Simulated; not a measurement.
## Molecular dynamics, with input and output: SiNH₃BrF₃ (part 1 of 3)

- system: SiNH₃BrF₃
- method: RHF/def2-SVP

It belongs to a series of runs on one base structure; here: dynamics from the highest image of the converged band. Figures and captions count atoms from 1; the log counts them from 0 in places.

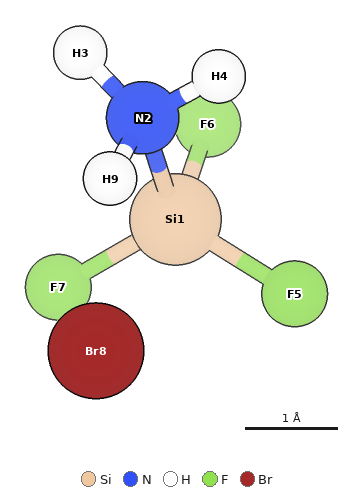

*The structure as given in the input (ball-and-stick view, seen at an oblique angle; atoms are numbered from 1 in the order of the input).*

The input
```yaml
crystal:
  periodic: [false, false, false]
  atoms:
    - { symbol: Si, position_ang: [-0.008461, 0.046029, 0.131825] }
    - { symbol: "N", position_ang: [0.146044, -0.244653, 1.905247] }
    - { symbol: H, position_ang: [-0.740995, -0.240598, 2.393753] }
    - { symbol: H, position_ang: [0.76413, 0.422021, 2.352369] }
    - { symbol: F, position_ang: [1.368466, 0.411216, -0.503573] }
    - { symbol: F, position_ang: [-0.862285, 1.381821, 0.124836] }
    - { symbol: F, position_ang: [-0.9033, -1.034525, -0.548904] }
    - { symbol: Br, position_ang: [1.659294, -2.639466, 0.998909] }
    - { symbol: H, position_ang: [0.624507, -1.208544, 1.955437] }
basis:
  gaussian: { orbitals: def2-SVP }
hamiltonian:
  xc: hf
md:
  timestep: 0.5
  n_steps: 200
  ensemble: nve
  temperature: 100.0
  initial_velocities: maxwell_boltzmann
  seed: 2182
```

Machine: 2 threads of Arm Neoverse V1, 24 GiB of memory available, shared host.

Launched with:
```bash
dft run input.yaml --threads 2 --pin off --max-ram 3072MiB --backend cpu --events-out ev --progress --plain --runs-dir out
```

What the program printed
```
Engine: dft, aarch64-unknown-linux-gnu
Functional definition: HF
  exchange = exact_x
  correlation = 0
1224 factors; integrals over basis functions are off by at most 3.8e-4 eV
mean field evaluation 1: about -87491.2050 eV, gradient 4.3e1 eV
mean field evaluation 2: about -87491.2340 eV, gradient 4.3e1 eV
mean field evaluation 4: about -87494.8162 eV, gradient 3.0e0 eV
mean field evaluation 8: about -87494.8427 eV, gradient 2.3e-1 eV
mean field -87494.84285205 eV, -3215.3761686784 hartree, gradient 1.2e-5 eV, S^2 0.000000; 0 other end points of the search recorded, 0 dependent functions left out
the calculation of the forces begins
reference -87494.84285205 eV, -3215.3761686784 hartree; 43, 43 occupied and 78, 78 virtual orbitals, 1224 factors
md step     0: t =     0.00 fs  T =   100.0 K  F+E_penalty+E_count = -87494.84285205 eV  E_kin = 0.090482 eV  conserved = -87494.75237005 eV  (34 SCF iters)
these checks for a lower state are left out or cut short: starts, cluster_reference, orbital_swaps, neighbouring_geometries, increment
1224 factors; integrals over basis functions are off by at most 3.9e-4 eV
mean field evaluation 16: about -87494.8417 eV, gradient 1.5e-3 eV
mean field -87494.84168263 eV, -3215.3761257030 hartree, gradient 1.6e-5 eV, S^2 0.000000; 0 other end points of the search recorded, 0 dependent functions left out
the calculation of the forces begins
reference -87494.84168263 eV, -3215.3761257030 hartree; 43, 43 occupied and 78, 78 virtual orbitals, 1224 factors
md step     1: t =     0.50 fs  T =    98.7 K  F+E_penalty+E_count = -87494.84168263 eV  E_kin = 0.089326 eV  conserved = -87494.75235695 eV  (26 SCF iters)
[... from here on the SCF iterations and repeated set-up lines of each step are left out, up to the last step ...]
md step     2: t =     1.00 fs  T =    94.8 K  F+E_penalty+E_count = -87494.83807688 eV  E_kin = 0.085761 eV  conserved = -87494.75231584 eV  (26 SCF iters)
md step     3: t =     1.50 fs  T =    88.9 K  F+E_penalty+E_count = -87494.83268115 eV  E_kin = 0.080420 eV  conserved = -87494.75226148 eV  (27 SCF iters)
md step     4: t =     2.00 fs  T =    81.9 K  F+E_penalty+E_count = -87494.82635087 eV  E_kin = 0.074140 eV  conserved = -87494.75221126 eV  (25 SCF iters)
md step     5: t =     2.50 fs  T =    74.8 K  F+E_penalty+E_count = -87494.81987830 eV  E_kin = 0.067700 eV  conserved = -87494.75217845 eV  (26 SCF iters)
md step     6: t =     3.00 fs  T =    68.1 K  F+E_penalty+E_count = -87494.81378304 eV  E_kin = 0.061615 eV  conserved = -87494.75216804 eV  (26 SCF iters)
md step     7: t =     3.50 fs  T =    62.0 K  F+E_penalty+E_count = -87494.80823336 eV  E_kin = 0.056058 eV  conserved = -87494.75217585 eV  (26 SCF iters)
md step     8: t =     4.00 fs  T =    56.3 K  F+E_penalty+E_count = -87494.80311533 eV  E_kin = 0.050926 eV  conserved = -87494.75218955 eV  (25 SCF iters)
md step     9: t =     4.50 fs  T =    50.9 K  F+E_penalty+E_count = -87494.79821930 eV  E_kin = 0.046024 eV  conserved = -87494.75219557 eV  (26 SCF iters)
md step    10: t =     5.00 fs  T =    45.6 K  F+E_penalty+E_count = -87494.79345810 eV  E_kin = 0.041274 eV  conserved = -87494.75218375 eV  (26 SCF iters)
md step    11: t =     5.50 fs  T =    40.7 K  F+E_penalty+E_count = -87494.78902207 eV  E_kin = 0.036868 eV  conserved = -87494.75215365 eV  (25 SCF iters)
md step    12: t =     6.00 fs  T =    36.8 K  F+E_penalty+E_count = -87494.78538355 eV  E_kin = 0.033268 eV  conserved = -87494.75211590 eV  (25 SCF iters)
md step    13: t =     6.50 fs  T =    34.3 K  F+E_penalty+E_count = -87494.78313065 eV  E_kin = 0.031043 eV  conserved = -87494.75208790 eV  (26 SCF iters)
md step    14: t =     7.00 fs  T =    33.8 K  F+E_penalty+E_count = -87494.78269881 eV  E_kin = 0.030614 eV  conserved = -87494.75208476 eV  (26 SCF iters)
md step    15: t =     7.50 fs  T =    35.4 K  F+E_penalty+E_count = -87494.78413856 eV  E_kin = 0.032028 eV  conserved = -87494.75211074 eV  (25 SCF iters)
md step    16: t =     8.00 fs  T =    38.6 K  F+E_penalty+E_count = -87494.78705160 eV  E_kin = 0.034896 eV  conserved = -87494.75215595 eV  (26 SCF iters)
md step    17: t =     8.50 fs  T =    42.6 K  F+E_penalty+E_count = -87494.79074143 eV  E_kin = 0.038540 eV  conserved = -87494.75220160 eV  (26 SCF iters)
md step    18: t =     9.00 fs  T =    46.7 K  F+E_penalty+E_count = -87494.79450131 eV  E_kin = 0.042271 eV  conserved = -87494.75222990 eV  (26 SCF iters)
md step    19: t =     9.50 fs  T =    50.5 K  F+E_penalty+E_count = -87494.79788820 eV  E_kin = 0.045655 eV  conserved = -87494.75223306 eV  (26 SCF iters)
md step    20: t =    10.00 fs  T =    53.7 K  F+E_penalty+E_count = -87494.80084625 eV  E_kin = 0.048630 eV  conserved = -87494.75221606 eV  (26 SCF iters)
md step    21: t =    10.50 fs  T =    56.9 K  F+E_penalty+E_count = -87494.80363262 eV  E_kin = 0.051439 eV  conserved = -87494.75219318 eV  (26 SCF iters)
md step    22: t =    11.00 fs  T =    60.1 K  F+E_penalty+E_count = -87494.80659791 eV  E_kin = 0.054417 eV  conserved = -87494.75218063 eV  (26 SCF iters)
md step    23: t =    11.50 fs  T =    63.8 K  F+E_penalty+E_count = -87494.80993460 eV  E_kin = 0.057745 eV  conserved = -87494.75218913 eV  (26 SCF iters)
md step    24: t =    12.00 fs  T =    67.7 K  F+E_penalty+E_count = -87494.81350802 eV  E_kin = 0.061288 eV  conserved = -87494.75221971 eV  (26 SCF iters)
md step    25: t =    12.50 fs  T =    71.4 K  F+E_penalty+E_count = -87494.81684017 eV  E_kin = 0.064577 eV  conserved = -87494.75226307 eV  (36 SCF iters)
md step    26: t =    13.00 fs  T =    74.0 K  F+E_penalty+E_count = -87494.81925418 eV  E_kin = 0.066951 eV  conserved = -87494.75230307 eV  (26 SCF iters)
md step    27: t =    13.50 fs  T =    74.9 K  F+E_penalty+E_count = -87494.82012636 eV  E_kin = 0.067804 eV  conserved = -87494.75232276 eV  (26 SCF iters)
md step    28: t =    14.00 fs  T =    73.9 K  F+E_penalty+E_count = -87494.81915092 eV  E_kin = 0.066839 eV  conserved = -87494.75231149 eV  (26 SCF iters)
md step    29: t =    14.50 fs  T =    71.0 K  F+E_penalty+E_count = -87494.81650798 eV  E_kin = 0.064238 eV  conserved = -87494.75226967 eV  (26 SCF iters)
md step    30: t =    15.00 fs  T =    67.0 K  F+E_penalty+E_count = -87494.81285308 eV  E_kin = 0.060643 eV  conserved = -87494.75221056 eV  (26 SCF iters)
md step    31: t =    15.50 fs  T =    62.9 K  F+E_penalty+E_count = -87494.80910870 eV  E_kin = 0.056953 eV  conserved = -87494.75215565 eV  (26 SCF iters)
md step    32: t =    16.00 fs  T =    59.7 K  F+E_penalty+E_count = -87494.80613100 eV  E_kin = 0.054006 eV  conserved = -87494.75212527 eV  (26 SCF iters)
md step    33: t =    16.50 fs  T =    57.8 K  F+E_penalty+E_count = -87494.80439496 eV  E_kin = 0.052266 eV  conserved = -87494.75212913 eV  (26 SCF iters)
md step    34: t =    17.00 fs  T =    57.1 K  F+E_penalty+E_count = -87494.80384442 eV  E_kin = 0.051682 eV  conserved = -87494.75216200 eV  (26 SCF iters)
md step    35: t =    17.50 fs  T =    57.2 K  F+E_penalty+E_count = -87494.80397419 eV  E_kin = 0.051768 eV  conserved = -87494.75220639 eV  (26 SCF iters)
md step    36: t =    18.00 fs  T =    57.3 K  F+E_penalty+E_count = -87494.80409628 eV  E_kin = 0.051854 eV  conserved = -87494.75224203 eV  (26 SCF iters)
md step    37: t =    18.50 fs  T =    56.8 K  F+E_penalty+E_count = -87494.80365331 eV  E_kin = 0.051398 eV  conserved = -87494.75225510 eV  (26 SCF iters)
md step    38: t =    19.00 fs  T =    55.5 K  F+E_penalty+E_count = -87494.80243749 eV  E_kin = 0.050195 eV  conserved = -87494.75224281 eV  (26 SCF iters)
md step    39: t =    19.50 fs  T =    53.5 K  F+E_penalty+E_count = -87494.80063709 eV  E_kin = 0.048424 eV  conserved = -87494.75221297 eV  (26 SCF iters)
md step    40: t =    20.00 fs  T =    51.4 K  F+E_penalty+E_count = -87494.79871560 eV  E_kin = 0.046536 eV  conserved = -87494.75217970 eV  (26 SCF iters)
md step    41: t =    20.50 fs  T =    49.8 K  F+E_penalty+E_count = -87494.79719144 eV  E_kin = 0.045034 eV  conserved = -87494.75215734 eV  (25 SCF iters)
md step    42: t =    21.00 fs  T =    48.9 K  F+E_penalty+E_count = -87494.79641202 eV  E_kin = 0.044257 eV  conserved = -87494.75215526 eV  (26 SCF iters)
md step    43: t =    21.50 fs  T =    48.9 K  F+E_penalty+E_count = -87494.79640701 eV  E_kin = 0.044233 eV  conserved = -87494.75217436 eV  (25 SCF iters)
md step    44: t =    22.00 fs  T =    49.4 K  F+E_penalty+E_count = -87494.79687614 eV  E_kin = 0.044670 eV  conserved = -87494.75220640 eV  (26 SCF iters)
md step    45: t =    22.50 fs  T =    49.8 K  F+E_penalty+E_count = -87494.79731996 eV  E_kin = 0.045083 eV  conserved = -87494.75223690 eV  (25 SCF iters)
md step    46: t =    23.00 fs  T =    49.7 K  F+E_penalty+E_count = -87494.79726591 eV  E_kin = 0.045015 eV  conserved = -87494.75225137 eV  (26 SCF iters)
md step    47: t =    23.50 fs  T =    48.9 K  F+E_penalty+E_count = -87494.79649271 eV  E_kin = 0.044251 eV  conserved = -87494.75224195 eV  (26 SCF iters)
md step    48: t =    24.00 fs  T =    47.4 K  F+E_penalty+E_count = -87494.79514523 eV  E_kin = 0.042932 eV  conserved = -87494.75221278 eV  (27 SCF iters)
md step    49: t =    24.50 fs  T =    45.9 K  F+E_penalty+E_count = -87494.79366957 eV  E_kin = 0.041491 eV  conserved = -87494.75217835 eV  (27 SCF iters)
md step    50: t =    25.00 fs  T =    44.7 K  F+E_penalty+E_count = -87494.79259123 eV  E_kin = 0.040435 eV  conserved = -87494.75215573 eV  (26 SCF iters)
md step    51: t =    25.50 fs  T =    44.3 K  F+E_penalty+E_count = -87494.79225110 eV  E_kin = 0.040095 eV  conserved = -87494.75215574 eV  (26 SCF iters)
md step    52: t =    26.00 fs  T =    44.7 K  F+E_penalty+E_count = -87494.79264265 eV  E_kin = 0.040466 eV  conserved = -87494.75217644 eV  (27 SCF iters)
md step    53: t =    26.50 fs  T =    45.6 K  F+E_penalty+E_count = -87494.79344198 eV  E_kin = 0.041237 eV  conserved = -87494.75220484 eV  (36 SCF iters)
md step    54: t =    27.00 fs  T =    46.4 K  F+E_penalty+E_count = -87494.79420718 eV  E_kin = 0.041983 eV  conserved = -87494.75222458 eV  (26 SCF iters)
md step    55: t =    27.50 fs  T =    46.9 K  F+E_penalty+E_count = -87494.79462973 eV  E_kin = 0.042405 eV  conserved = -87494.75222488 eV  (26 SCF iters)
md step    56: t =    28.00 fs  T =    47.0 K  F+E_penalty+E_count = -87494.79470222 eV  E_kin = 0.042497 eV  conserved = -87494.75220552 eV  (26 SCF iters)
md step    57: t =    28.50 fs  T =    47.0 K  F+E_penalty+E_count = -87494.79472378 eV  E_kin = 0.042548 eV  conserved = -87494.75217606 eV  (26 SCF iters)
md step    58: t =    29.00 fs  T =    47.5 K  F+E_penalty+E_count = -87494.79515240 eV  E_kin = 0.043002 eV  conserved = -87494.75215090 eV  (26 SCF iters)
md step    59: t =    29.50 fs  T =    48.9 K  F+E_penalty+E_count = -87494.79638017 eV  E_kin = 0.044237 eV  conserved = -87494.75214293 eV  (25 SCF iters)
md step    60: t =    30.00 fs  T =    51.3 K  F+E_penalty+E_count = -87494.79853082 eV  E_kin = 0.046372 eV  conserved = -87494.75215839 eV  (26 SCF iters)
md step    61: t =    30.50 fs  T =    54.3 K  F+E_penalty+E_count = -87494.80136162 eV  E_kin = 0.049167 eV  conserved = -87494.75219437 eV  (26 SCF iters)
md step    62: t =    31.00 fs  T =    57.5 K  F+E_penalty+E_count = -87494.80431004 eV  E_kin = 0.052071 eV  conserved = -87494.75223945 eV  (27 SCF iters)
md step    63: t =    31.50 fs  T =    60.1 K  F+E_penalty+E_count = -87494.80667425 eV  E_kin = 0.054397 eV  conserved = -87494.75227748 eV  (26 SCF iters)
md step    64: t =    32.00 fs  T =    61.4 K  F+E_penalty+E_count = -87494.80786609 eV  E_kin = 0.055572 eV  conserved = -87494.75229375 eV  (26 SCF iters)
md step    65: t =    32.50 fs  T =    61.2 K  F+E_penalty+E_count = -87494.80763987 eV  E_kin = 0.055358 eV  conserved = -87494.75228141 eV  (27 SCF iters)
md step    66: t =    33.00 fs  T =    59.6 K  F+E_penalty+E_count = -87494.80619573 eV  E_kin = 0.053950 eV  conserved = -87494.75224553 eV  (27 SCF iters)
md step    67: t =    33.50 fs  T =    57.4 K  F+E_penalty+E_count = -87494.80409778 eV  E_kin = 0.051896 eV  conserved = -87494.75220182 eV  (26 SCF iters)
md step    68: t =    34.00 fs  T =    55.1 K  F+E_penalty+E_count = -87494.80202918 eV  E_kin = 0.049860 eV  conserved = -87494.75216963 eV  (26 SCF iters)
md step    69: t =    34.50 fs  T =    53.4 K  F+E_penalty+E_count = -87494.80049349 eV  E_kin = 0.048331 eV  conserved = -87494.75216229 eV  (26 SCF iters)
md step    70: t =    35.00 fs  T =    52.4 K  F+E_penalty+E_count = -87494.79960930 eV  E_kin = 0.047429 eV  conserved = -87494.75218044 eV  (26 SCF iters)
md step    71: t =    35.50 fs  T =    51.8 K  F+E_penalty+E_count = -87494.79909994 eV  E_kin = 0.046888 eV  conserved = -87494.75221212 eV  (26 SCF iters)
md step    72: t =    36.00 fs  T =    51.1 K  F+E_penalty+E_count = -87494.79847537 eV  E_kin = 0.046235 eV  conserved = -87494.75224016 eV  (25 SCF iters)
md step    73: t =    36.50 fs  T =    49.8 K  F+E_penalty+E_count = -87494.79730085 eV  E_kin = 0.045051 eV  conserved = -87494.75225027 eV  (25 SCF iters)
md step    74: t =    37.00 fs  T =    47.7 K  F+E_penalty+E_count = -87494.79541825 eV  E_kin = 0.043181 eV  conserved = -87494.75223766 eV  (26 SCF iters)
md step    75: t =    37.50 fs  T =    45.1 K  F+E_penalty+E_count = -87494.79302332 eV  E_kin = 0.040816 eV  conserved = -87494.75220770 eV  (26 SCF iters)
md step    76: t =    38.00 fs  T =    42.5 K  F+E_penalty+E_count = -87494.79058396 eV  E_kin = 0.038412 eV  conserved = -87494.75217236 eV  (26 SCF iters)
md step    77: t =    38.50 fs  T =    40.3 K  F+E_penalty+E_count = -87494.78865327 eV  E_kin = 0.036508 eV  conserved = -87494.75214495 eV  (26 SCF iters)
md step    78: t =    39.00 fs  T =    39.3 K  F+E_penalty+E_count = -87494.78766201 eV  E_kin = 0.035527 eV  conserved = -87494.75213467 eV  (26 SCF iters)
md step    79: t =    39.50 fs  T =    39.4 K  F+E_penalty+E_count = -87494.78777335 eV  E_kin = 0.035630 eV  conserved = -87494.75214357 eV  (26 SCF iters)
md step    80: t =    40.00 fs  T =    40.5 K  F+E_penalty+E_count = -87494.78885013 eV  E_kin = 0.036684 eV  conserved = -87494.75216592 eV  (26 SCF iters)
md step    81: t =    40.50 fs  T =    42.4 K  F+E_penalty+E_count = -87494.79054358 eV  E_kin = 0.038352 eV  conserved = -87494.75219108 eV  (35 SCF iters)
md step    82: t =    41.00 fs  T =    44.5 K  F+E_penalty+E_count = -87494.79246273 eV  E_kin = 0.040255 eV  conserved = -87494.75220751 eV  (26 SCF iters)
md step    83: t =    41.50 fs  T =    46.6 K  F+E_penalty+E_count = -87494.79435177 eV  E_kin = 0.042143 eV  conserved = -87494.75220881 eV  (26 SCF iters)
md step    84: t =    42.00 fs  T =    48.6 K  F+E_penalty+E_count = -87494.79618683 eV  E_kin = 0.043989 eV  conserved = -87494.75219742 eV  (26 SCF iters)
md step    85: t =    42.50 fs  T =    50.8 K  F+E_penalty+E_count = -87494.79813686 eV  E_kin = 0.045953 eV  conserved = -87494.75218396 eV  (26 SCF iters)
md step    86: t =    43.00 fs  T =    53.3 K  F+E_penalty+E_count = -87494.80040007 eV  E_kin = 0.048219 eV  conserved = -87494.75218156 eV  (26 SCF iters)
md step    87: t =    43.50 fs  T =    56.2 K  F+E_penalty+E_count = -87494.80300384 eV  E_kin = 0.050806 eV  conserved = -87494.75219785 eV  (26 SCF iters)
md step    88: t =    44.00 fs  T =    59.1 K  F+E_penalty+E_count = -87494.80568998 eV  E_kin = 0.053461 eV  conserved = -87494.75222931 eV  (25 SCF iters)
md step    89: t =    44.50 fs  T =    61.6 K  F+E_penalty+E_count = -87494.80796767 eV  E_kin = 0.055705 eV  conserved = -87494.75226303 eV  (25 SCF iters)
md step    90: t =    45.00 fs  T =    63.0 K  F+E_penalty+E_count = -87494.80931476 eV  E_kin = 0.057032 eV  conserved = -87494.75228296 eV  (26 SCF iters)
```

The run behind this (9 atoms in its input) took 7.2 min (wall time) on 2 threads of Arm Neoverse V1. The machine was shared with other jobs. The program was a development build.
